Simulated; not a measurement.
# Work function of Pt(110): what the settings cost and change

How thick a slab and how much vacuum does the work function of Pt(110) need?

Program: an electronic-structure code. Level of theory: plane-wave DFT, PBE, built-in PAW. Results are calculated unless marked as measured.

## 1. The structure

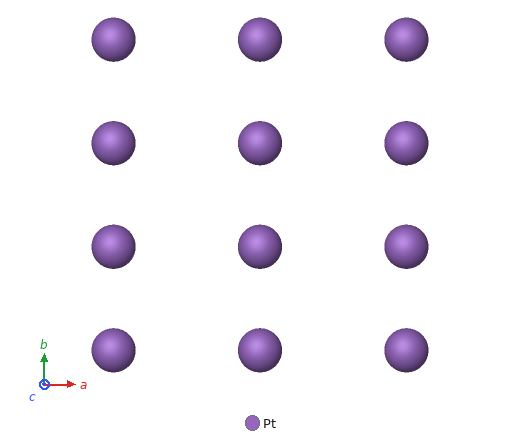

Start, viewed from above; platinum purple. 3×4×1 cells are drawn.

The cell holds 1 atom: 1 Pt. Cell: a = 3.920 Å, b = 2.772 Å, c = 18.000 Å, α = 90.0°, β = 90.0°, γ = 90.0°. Vacuum lies along c.

## 2. Slab, setting 1 layer

A work function rests on the faint tail of the density, so the SCF threshold is tight. The slab grows from one layer, at fixed mesh and 18 Å of vacuum; then the vacuum is varied on one slab.

The input, input.yaml:

```yaml
crystal:
  lattice:
    - [3.92, 0.0, 0.0]
    - [0.0, 2.7718585823, 0.0]
    - [0.0, 0.0, 18.0]
  atoms:
    - { symbol: Pt, position: [0.5, 0.5, 0.5] }
kpoints:
  mp_grid: { grid: [11, 15, 1] }
hamiltonian:
  xc: pbe
scf:
  occupations: { method: fermi_dirac, width: 0.1 }
  convergence: { dr2_threshold: 1.0e-09 }
efield:
  axis: 3
  dipole_correction: true
  ramp_position: 0.97
  ramp_width: 0.06
output:
  write_potential: true
  write_density: true
  volumetric_format: npy
  elf: true
```

On the command line:

```sh
$ dft run input.yaml --threads 2 --pin off --max-ram 3072MiB --backend cpu --events-out ev --progress --plain --runs-dir out
```

Numbers of over 12 decimals in the logs are rounded to 6 here.

What it wrote:

```text
Engine: dft, aarch64-unknown-linux-gnu
Pseudopotentials: kind: paw
Pseudopotential: Pt, paw, valence charge 18, recommended cutoff 420 eV (normal), Pt.paw
Functional definition: PBE
  parameter kappa = 0.804
  parameter beta = 0.066725
  exchange = pbe_x(kappa = kappa, mu = beta*pi^2/3)
  correlation = pbe_c(beta = beta)
Crystal: 1 atoms, lattice volume = 195.582 Å³
Basis set: ecut = 420 eV, 3817 PW (Γ)
Bands: 13, of which v1, the nominal top of the filled ones, is band 9 counted from 1 (8 counted from 0)
Symmetry: 4 space group operations
k-points: 48 of 165
Non-local potential: Pt, projectors of the file, l = 0: 3, l = 1: 2, l = 2: 2, l = 3: 1
PAW form: soft (Blöchl's): semilocal exchange-correlation on the pseudo side does not see the compensation charge
PAW one-centre angular grid: Pt, 590 points (default); XC on 64 Gauss nodes
Initial density: superposition of atomic densities (neutral atoms: chi_scale 0, normalization atom), corrected by the library's trained network
Initial wavefunctions: pseudopotential atomic-orbital guess
Functional: x = pbe(κ = 0.804, μ = 0.219515), c = pbe(β = 0.066725)
SCF iter   1: F=—  HF=-12519.914686 eV  |F-HF|=—  |Δ(HF+E_count)|=         —  Δρ=3.19e-3  dr2=6.29e-3  ethr=1.77e-3  p=-0.000 e·Å  D=-8.02e-17 V/Å  ΔV_dip=0.00 eV  dr2_dipole=2.80e-13  V_vac-E_F(+/−)=6.15/6.15 eV  ⟨swp⟩=5.0  Hψ=3376  notcnv=0
efield: sawtooth ramp at fractional position 0.9700 (set: `efield.ramp_position`, or a place that a band, a saddle search or an elastic batch's reference lends), width 0.0600; the density the first Hamiltonian is built on has a dipole p = -0.000 e·Å; the dipole correction subtracts the counter field D = -8.02e-17 V/Å, which shifts the + side's vacuum level by +0.00 eV against the − side's; the planar-averaged density in the ramp window peaks in size at 2.3e-6 e/Å³
preconditioner: auto → LDOS  [metal: Δε(μ)=0.022 eV  Ē_g=6.395 eV  σ=0.100 eV  W_gap=0.05  n_scr=20 (ndim 8)  ℏωp=8.4 eV  f_vac=0.772  D(μ)=3.62/eV (n_scr^D=20)  β→1.0]
SCF iter   2: F=—  HF=-12519.915355 eV  |F-HF|=—  |Δ(HF+E_count)|=   6.69e-4  Δρ=1.98e-3  dr2=3.97e-3  ethr=3.49e-5  p=-0.000 e·Å  D=-2.33e-7 V/Å  ΔV_dip=0.00 eV  dr2_dipole=2.24e-12  V_vac-E_F(+/−)=6.24/6.24 eV  ⟨swp⟩=2.6  Hψ=1561  notcnv=0
SCF iter   3: F=—  HF=-12519.914855 eV  |F-HF|=—  |Δ(HF+E_count)|=   5.00e-4  Δρ=1.10e-3  dr2=1.50e-3  ethr=2.21e-5  p=-0.000 e·Å  D=-1.21e-7 V/Å  ΔV_dip=0.00 eV  dr2_dipole=8.14e-14  V_vac-E_F(+/−)=6.23/6.23 eV  ⟨swp⟩=2.7  Hψ=1055  notcnv=0
SCF iter   4: F=—  HF=-12519.914619 eV  |F-HF|=—  |Δ(HF+E_count)|=   2.36e-4  Δρ=2.93e-4  dr2=9.58e-5  ethr=8.34e-6  p=-0.000 e·Å  D=-1.69e-7 V/Å  ΔV_dip=0.00 eV  dr2_dipole=7.51e-14  V_vac-E_F(+/−)=6.23/6.23 eV  ⟨swp⟩=1.0  Hψ=624  notcnv=0
SCF iter   5: F=—  HF=-12519.914611 eV  |F-HF|=—  |Δ(HF+E_count)|=   8.21e-6  Δρ=6.49e-5  dr2=7.51e-6  ethr=5.32e-7  p=-0.000 e·Å  D=-1.45e-7 V/Å  ΔV_dip=0.00 eV  dr2_dipole=8.35e-14  V_vac-E_F(+/−)=6.23/6.23 eV  ⟨swp⟩=1.1  Hψ=654  notcnv=0
SCF iter   6: F=—  HF=-12519.914611 eV  |F-HF|=—  |Δ(HF+E_count)|=   3.66e-7  Δρ=9.16e-6  dr2=1.93e-7  ethr=4.17e-8  p=-0.000 e·Å  D=-3.14e-8 V/Å  ΔV_dip=0.00 eV  dr2_dipole=3.30e-15  V_vac-E_F(+/−)=6.23/6.23 eV  ⟨swp⟩=2.1  Hψ=827  notcnv=0
SCF iter   7: F=—  HF=-12519.914579 eV  |F-HF|=—  |Δ(HF+E_count)|=   3.14e-5  Δρ=2.59e-6  dr2=1.04e-8  ethr=1.07e-9  p=-0.000 e·Å  D=-8.53e-9 V/Å  ΔV_dip=0.00 eV  dr2_dipole=4.04e-16  V_vac-E_F(+/−)=6.23/6.23 eV  ⟨swp⟩=2.2  Hψ=881  notcnv=0
SCF iter   8: F=-12519.914579 eV  HF=-12519.914579 eV  |F-HF|=2.00e-11  |Δ(HF+E_count)|=   5.24e-9  Δρ=7.73e-7  dr2=7.56e-10  ethr=5.56e-12  p=0.000 e·Å  D=3.72e-10 V/Å  ΔV_dip=-0.00 eV  dr2_dipole=1.77e-18  V_vac-E_F(+/−)=6.23/6.23 eV  ⟨swp⟩=2.6  Hψ=2498  notcnv=0
SCF 1 converged in 8 iterations: F = -12519.914579 eV  dr2 = 7.56e-10
  greatest PAW one-centre occupation: 1.000 electrons in one spin orbital (limit 2), on the Pt atom at site 0 (counted from 0), in its partial waves of l = 0
WARN: The output density's exchange-correlation potential varies sharply where the density is thin. Do not read a vacuum level from v_tot or v_xc, or from such a field of the output density. On a cell that repeats whose density bears no net charge and no dipole along the vacuum's axis use v_es (v_loc + v_h of the components); under efield.dipole_correction with no amplitude use v_es + v_field, which holds any externa [...]
SCF converged after 8 iterations
Free energy (F): -12519.914579 eV
Harris-Foulkes:  -12519.914579 eV  (|F-HF|=2.00e-11)
Internal energy: -12519.790797 eV  (E = F + TS)
E sigma→0 (E₀):  -12519.852688 eV
Entropy (-TS):   -0.123783 eV (-123.783 meV/atom)
Fermi energy:    -3.983287 eV
Dipole field:    D = 0.000000 V/Å  (p = 0.000000 e·Å, saw-weighted, corrected)
Work function:   Φ+ = 6.2302 eV   Φ− = 6.2302 eV
Levels:          The Fermi level and band energies are counted from a zero that moves with the ramp; work functions are not
--- Per-component energies (eV) ---
  E_band       = -581.096301
  E_kinetic    = 633.180727
  E_local      = -9140.874271  (includes V_loc(G=0)·N_el)
  E_nonlocal   = 202.979446
  E_hartree    = 4154.676719
  E_xc         = -256.695724
  E_vxc        = -295.638428  (∫ρ·V_xc dr)
  E_paw        = -9454.999866  (= ΣΔE_a)
  E_vpaw       = -290.096425  (= ΣTr[D̂ρ^β])
  E_aug_tail   = 0.000198  (compensation charges beyond the density's cutoff)
  E_efield     = 0.000000  (sawtooth field / dipole correction)
  E_vefield    = 0.000000  (∫n·V_field dr)
  E_ewald      = 1341.941974
  E_smearing   = -0.123783  (= −TS)
  E_closure    = 0.000000  (closes the sum)
  Σ components = -12519.914579   (vs F -12519.914579, Δ=0.00e0)
--- Band table (eV; the first three rows and the last of 48) ---
  k-point 0: bands = [... 5 lower, -5.7365, -4.7753, -4.5923, -3.7765, -3.7440, -0.6621, 1.9818, 2.6690]
  k-point 1: bands = [... 5 lower, -5.6954, -4.7496, -4.5766, -3.9016, -3.8991, -0.4932, 2.0664, 2.7641]
  k-point 2: bands = [... 5 lower, -5.5774, -4.6742, -4.5318, -4.2869, -4.2218, -0.0562, 2.3205, 3.0457]
  k-point 47: bands = [... 5 lower, -5.9513, -4.4203, -4.1973, -3.6743, 0.2945, 2.5574, 3.2367, 5.5038]
```

Run time: 30 s. Hardware: 2 threads of Arm Neoverse N1, shared host; peak memory 0.49 GiB.

Numbers from this step:

```
energy at zero smearing   : -12519.8527 eV
work function, upper face : 6.230 eV
```

Running mean over 1.386 Å of the planar mean; the ramp of the sawtooth is left out. Electron's electrostatic potential energy less the Fermi level against z:

```tsv
z (Å)	electron's electrostatic potential energy less the Fermi level (eV)
3.0	6.23
3.5	6.23
4.0	6.23
4.5	6.23
5.0	6.23
5.5	6.23
6.0	6.21
6.5	6.16
7.0	5.93
7.5	4.95
8.0	1.15
8.5	-4.85
9.0	-8.03
9.5	-4.85
10.0	1.15
10.5	4.95
11.0	5.93
11.5	6.16
12.0	6.21
12.5	6.23
13.0	6.23
13.5	6.23
14.0	6.23
14.5	6.23
15.0	6.23
```

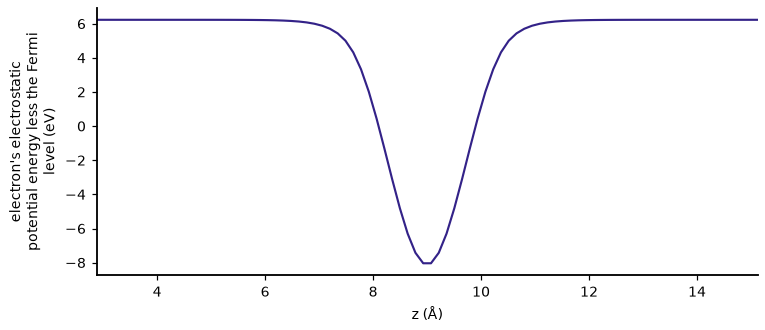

Electron's electrostatic potential energy less the Fermi level, plotted against z.

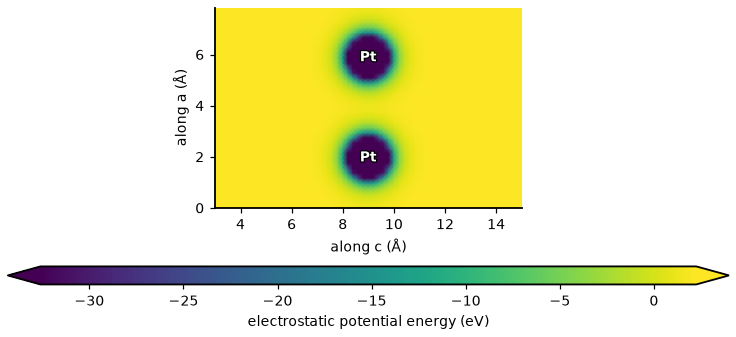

Electrostatic potential energy in the ca plane at fractional y = 0.500, with atoms of Pt within 0.2 Å of it. With pseudopotentials it is smooth inside the atoms' cores, unlike the true potential. The far vacuum is left out of the map.

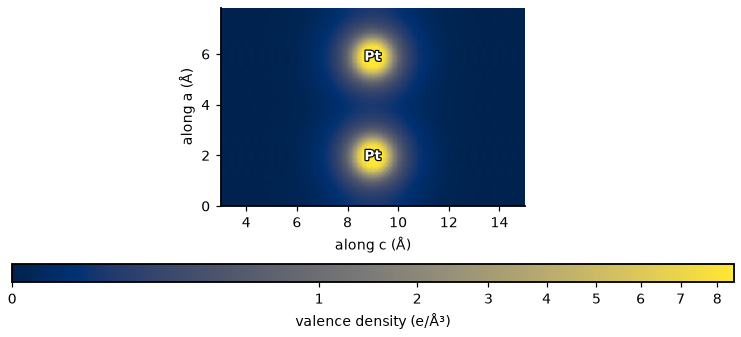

Valence density in the ca plane at fractional y = 0.500, with atoms of Pt within 0.2 Å of it. It is the smooth field of the valence electrons, not physical close to the nuclei. The colour scale is stretched toward low values. The far vacuum is left out of the map.

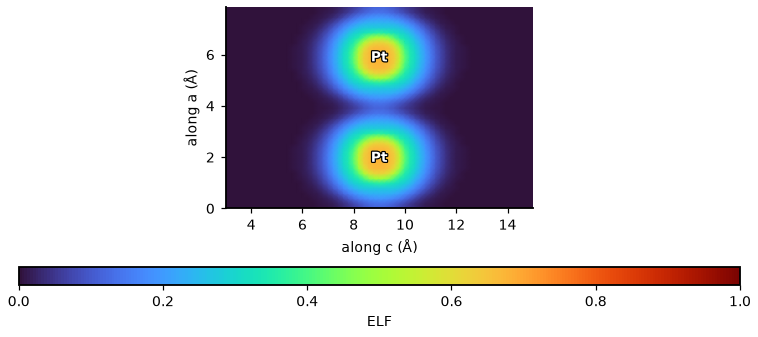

ELF in the ca plane at fractional y = 0.500, with atoms of Pt within 0.2 Å of it. It is the smooth field of the valence electrons, not physical close to the nuclei. The far vacuum is left out of the map.

The work function is 6.230 eV.

## 3. Run, 2 atoms

System of this step: Pt(110). The cell holds 2 atoms: 2 Pt. Its edges and angles: a = 3.920 Å, b = 2.772 Å, c = 19.386 Å, α = 90.0°, β = 90.0°, γ = 90.0°. Vacuum lies along c.

input.yaml, the sections that differ from step 2:

```yaml
crystal:
  lattice:
    - [3.92, 0.0, 0.0]
    - [0.0, 2.7718585823, 0.0]
    - [0.0, 0.0, 19.3859292911]
  atoms:
    - { symbol: Pt, position: [0.5, 0.5, 0.4642542467] }
    - { symbol: Pt, position: [0.0, 0.0, 0.5357457533] }
output:
  write_potential: true
  write_density: true
  volumetric_format: npy
# kpoints, hamiltonian, scf, efield: as in step 2
```

What it wrote:

```text
[...]
Crystal: 2 atoms, lattice volume = 210.641 Å³
Basis set: ecut = 420 eV, 4097 PW (Γ)
Bands: 22, of which v1, the nominal top of the filled ones, is band 18 counted from 1 (17 counted from 0)
Symmetry: 4 space group operations
k-points: 48 of 165
[...]
k-point 0: bands = [... 14 lower, -2.2623, -2.2250, -2.0738, -1.4535, -1.1730, -0.9096, 2.8518, 4.0926]
  k-point 1: bands = [... 14 lower, -2.3941, -2.2045, -2.0760, -1.4132, -1.0258, -0.9567, 2.9546, 4.1786]
  k-point 2: bands = [... 14 lower, -2.6815, -2.4725, -1.7781, -1.3625, -1.2813, -0.5008, 3.2480, 4.4351]
  k-point 47: bands = [... 14 lower, -2.4647, -2.4154, -1.0780, -1.0227, 1.6967, 2.1976, 4.6539, 5.0883]
[key lines of the parts left out:]
SCF converged after 8 iterations
Free energy (F): -25043.561178 eV
Fermi energy:    -1.234685 eV
Dipole field:    D = -0.000007 V/Å  (p = -0.000008 e·Å, saw-weighted, corrected)
Work function:   Φ+ = 5.2854 eV   Φ− = 5.2853 eV
```

Wall time 53 s (2 threads); peak memory 0.52 GiB; 43 s of CPU time.

The work function is 5.285 eV, -0.945 eV from the run “1 layer”, at 1.6 times its CPU time.

## 4. Run, 3 atoms

System of this step: Pt(110). The cell holds 3 atoms: 3 Pt. Cell: a = 3.920 Å, b = 2.772 Å, c = 20.772 Å, α = 90.0°, β = 90.0°, γ = 90.0°. Vacuum lies along c.

input.yaml, the sections that differ from step 3:

```yaml
crystal:
  lattice:
    - [3.92, 0.0, 0.0]
    - [0.0, 2.7718585823, 0.0]
    - [0.0, 0.0, 20.7718585823]
  atoms:
    - { symbol: Pt, position: [0.0, 0.0, 0.4332785131] }
    - { symbol: Pt, position: [0.5, 0.5, 0.5] }
    - { symbol: Pt, position: [0.0, 0.0, 0.5667214869] }
# kpoints, hamiltonian, scf, efield, output: as in step 3
```

What it wrote:

```text
[...]
Crystal: 3 atoms, lattice volume = 225.700 Å³
Basis set: ecut = 420 eV, 4401 PW (Γ)
Bands: 33, of which v1, the nominal top of the filled ones, is band 27 counted from 1 (26 counted from 0)
Symmetry: 4 space group operations
k-points: 48 of 165
[...]
k-point 1: bands = [... 23 lower, -0.7994, -0.5992, -0.2380, -0.0618, 0.1663, 0.5312, 2.3803, 5.3254, ... 2 higher]
  k-point 2: bands = [... 23 lower, -1.0248, -0.4085, -0.3404, 0.1557, 0.2122, 0.2457, 2.7227, 5.5934, ... 2 higher]
  k-point 47: bands = [... 23 lower, -0.4300, 0.3705, 0.4449, 0.4812, 2.2374, 3.0049, 5.4563, 6.2968, ... 2 higher]
[key lines of the parts left out:]
SCF converged after 11 iterations
Free energy (F): -37566.486946 eV
Fermi energy:    0.278659 eV
Dipole field:    D = 0.000000 V/Å  (p = 0.000000 e·Å, saw-weighted, corrected)
Work function:   Φ+ = 5.4567 eV   Φ− = 5.4567 eV
```

The job ended after 85 s (2 threads; peak memory 0.63 GiB).

The work function is 5.457 eV, +0.171 eV from the run “2 layers”, at 1.8 times its CPU time.

## 5. Run, 4 atoms

System of this step: Pt(110). The cell holds 4 atoms: 4 Pt. Cell: a = 3.920 Å, b = 2.772 Å, c = 22.158 Å, α = 90.0°, β = 90.0°, γ = 90.0°. Vacuum lies along c.

input.yaml, the sections that differ from step 4:

```yaml
crystal:
  lattice:
    - [3.92, 0.0, 0.0]
    - [0.0, 2.7718585823, 0.0]
    - [0.0, 0.0, 22.1577878734]
  atoms:
    - { symbol: Pt, position: [0.5, 0.5, 0.4061777309] }
    - { symbol: Pt, position: [0.0, 0.0, 0.4687259103] }
    - { symbol: Pt, position: [0.5, 0.5, 0.5312740897] }
    - { symbol: Pt, position: [0.0, 0.0, 0.5938222691] }
# kpoints, hamiltonian, scf, efield, output: as in step 4
```

What it wrote:

```text
[...]
Crystal: 4 atoms, lattice volume = 240.760 Å³
Basis set: ecut = 420 eV, 4679 PW (Γ)
Bands: 44, of which v1, the nominal top of the filled ones, is band 36 counted from 1 (35 counted from 0)
Symmetry: 4 space group operations
k-points: 48 of 165
[...]
k-point 0: bands = [... 32 lower, 1.0316, 1.1570, 1.3761, 1.4881, 1.7397, 2.2358, 2.3211, 5.2546, ... 4 higher]
  k-point 1: bands = [... 32 lower, 0.7790, 1.0789, 1.3445, 1.6380, 1.7826, 2.0425, 2.4107, 5.3632, ... 4 higher]
  k-point 2: bands = [... 32 lower, 0.6435, 0.8445, 1.3982, 1.5189, 1.7301, 2.0459, 2.6700, 5.6680, ... 4 higher]
  k-point 47: bands = [... 32 lower, 1.7800, 1.9195, 1.9672, 1.9704, 3.3592, 3.8835, 6.6145, 7.0993, ... 4 higher]
[key lines of the parts left out:]
SCF converged after 11 iterations
Free energy (F): -50089.519887 eV
Fermi energy:    1.807627 eV
Dipole field:    D = 0.000000 V/Å  (p = 0.000000 e·Å, saw-weighted, corrected)
Work function:   Φ+ = 5.3382 eV   Φ− = 5.3382 eV
```

Elapsed: 11 min, on 2 threads; peak memory 0.74 GiB.

The work function is 5.338 eV, -0.119 eV from the run “3 layers”, at 1.5 times its CPU time.

## 6. Run, 5 atoms

System of this step: Pt(110). The cell holds 5 atoms: 5 Pt. Cell: a = 3.920 Å, b = 2.772 Å, c = 23.544 Å, α = 90.0°, β = 90.0°, γ = 90.0°. Vacuum lies along c.

input.yaml, the sections that differ from step 5:

```yaml
crystal:
  lattice:
    - [3.92, 0.0, 0.0]
    - [0.0, 2.7718585823, 0.0]
    - [0.0, 0.0, 23.5437171645]
  atoms:
    - { symbol: Pt, position: [0.0, 0.0, 0.3822675891] }
    - { symbol: Pt, position: [0.5, 0.5, 0.4411337946] }
    - { symbol: Pt, position: [0.0, 0.0, 0.5] }
    - { symbol: Pt, position: [0.5, 0.5, 0.5588662054] }
    - { symbol: Pt, position: [0.0, 0.0, 0.6177324109] }
# kpoints, hamiltonian, scf, efield, output: as in step 5
```

What it wrote:

```text
[...]
Crystal: 5 atoms, lattice volume = 255.819 Å³
Basis set: ecut = 420 eV, 4967 PW (Γ)
Bands: 54, of which v1, the nominal top of the filled ones, is band 45 counted from 1 (44 counted from 0)
Symmetry: 4 space group operations
k-points: 48 of 165
[...]
k-point 0: bands = [... 41 lower, 2.1363, 2.3859, 2.8125, 2.9849, 3.0400, 3.0589, 3.5601, 4.9604, ... 5 higher]
  k-point 1: bands = [... 41 lower, 2.2321, 2.3092, 2.5767, 2.9428, 3.0645, 3.2811, 3.3369, 5.0506, ... 5 higher]
  k-point 2: bands = [... 41 lower, 2.2354, 2.2962, 2.3826, 2.7636, 3.0574, 3.2329, 3.4890, 5.3148, ... 5 higher]
  k-point 47: bands = [... 41 lower, 3.1305, 3.1690, 3.2927, 3.3415, 4.2554, 4.9013, 7.0859, 7.9418, ... 5 higher]
[key lines of the parts left out:]
SCF converged after 12 iterations
Free energy (F): -62612.542992 eV
Fermi energy:    3.125252 eV
Dipole field:    D = -0.000000 V/Å  (p = -0.000000 e·Å, saw-weighted, corrected)
Work function:   Φ+ = 5.2834 eV   Φ− = 5.2834 eV
```

Elapsed: 12 min, on 2 threads; peak memory 0.88 GiB; 2.7 min of CPU time.

The work function is 5.283 eV, -0.055 eV from the run “4 layers”, at 1.4 times its CPU time.

## 7. Slab, 6 atoms

System of this step: Pt(110). The cell holds 6 atoms: 6 Pt. Cell: a = 3.920 Å, b = 2.772 Å, c = 24.930 Å, α = 90.0°, β = 90.0°, γ = 90.0°. Vacuum lies along c.

input.yaml, the sections that differ from step 6:

```yaml
crystal:
  lattice:
    - [3.92, 0.0, 0.0]
    - [0.0, 2.7718585823, 0.0]
    - [0.0, 0.0, 24.9296464556]
  atoms:
    - { symbol: Pt, position: [0.5, 0.5, 0.3610159501] }
    - { symbol: Pt, position: [0.0, 0.0, 0.41660957] }
    - { symbol: Pt, position: [0.5, 0.5, 0.47220319] }
    - { symbol: Pt, position: [0.0, 0.0, 0.52779681] }
    - { symbol: Pt, position: [0.5, 0.5, 0.58339043] }
    - { symbol: Pt, position: [0.0, 0.0, 0.6389840499] }
# kpoints, hamiltonian, scf, efield, output: as in step 6
```

What it wrote:

```text
[...]
Crystal: 6 atoms, lattice volume = 270.878 Å³
Basis set: ecut = 420 eV, 5303 PW (Γ)
Bands: 65, of which v1, the nominal top of the filled ones, is band 54 counted from 1 (53 counted from 0)
Symmetry: 4 space group operations
k-points: 48 of 165
[...]
k-point 0: bands = [... 50 lower, 3.4557, 3.6389, 3.7716, 4.0136, 4.1397, 4.2960, 4.6477, 5.0335, ... 7 higher]
  k-point 1: bands = [... 50 lower, 3.5934, 3.6018, 3.7997, 3.8070, 4.0645, 4.4067, 4.4813, 5.0987, ... 7 higher]
  k-point 2: bands = [... 50 lower, 3.5706, 3.6228, 3.6446, 3.6538, 4.0836, 4.2243, 4.6344, 5.2915, ... 7 higher]
  k-point 47: bands = [... 50 lower, 4.2210, 4.2560, 4.4206, 4.4409, 5.1548, 5.7151, 7.6816, 8.1791, ... 7 higher]
[key lines of the parts left out:]
SCF converged after 12 iterations
Free energy (F): -75135.543980 eV
Fermi energy:    4.199687 eV
Dipole field:    D = 0.000001 V/Å  (p = 0.000001 e·Å, saw-weighted, corrected)
Work function:   Φ+ = 5.3666 eV   Φ− = 5.3666 eV
```

Run time: 3.3 min. Hardware: 2 threads; peak memory 1.1 GiB; 3.8 min of CPU time.

The work function is 5.367 eV, +0.083 eV from the run “5 layers”, at 1.4 times its CPU time.

(Continued in part 2 of 2.)

[Logs are printed without paths, hosts, clocks, repeated set-up lines and the standing remarks that a program may print on its own settings, such as how far it seeks lower states.]

[Hosts, paths, dates, database ids (printed as entryN), source tags and the programs' standing remarks are cut or masked in the printed files.]

[Maps of the electrostatic potential energy from the program leave out the sawtooth potential of an applied field or a dipole correction, so their vacuum need not be flat; planar profiles and work functions include it.]
